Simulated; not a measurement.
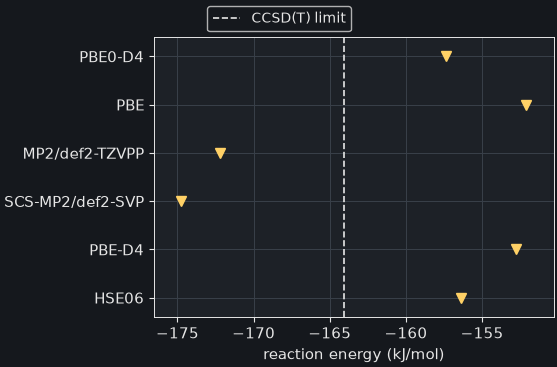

Electronic reaction energy of SiPH₅O (OP[SiH3]) + AlH₃S₂ ([SH][AlH][SH]) → SiPH₅ ([SiH3]P) + AlH₃S₂O ([OH][Al]([SH])[SH]) (SMILES in brackets) at several levels (functionals in def2-TZVPP unless a basis is named), isolated molecules at PBE0-D4 triple-zeta geometries, minima by their frequencies, no zero-point or thermal terms. The line is frozen-core CCSD(T) at the basis limit (MP2 extrapolated from triple and quadruple zeta, plus CCSD(T) less MP2 in a smaller set). No dispersion term is added to PBE and HSE06. The distance of MP2/def2-TZVPP and SCS-MP2/def2-SVP to the limit includes basis error.

Which level comes closest to the line (CCSD(T) limit), and which misses most?

Closest PBE0-D4 (−157.4 kJ/mol), against −164.1 kJ/mol; farthest PBE (−152.1 kJ/mol).

What range do the values span, the line included?

From −174.7 kJ/mol (SCS-MP2/def2-SVP) to −152.1 kJ/mol (PBE).
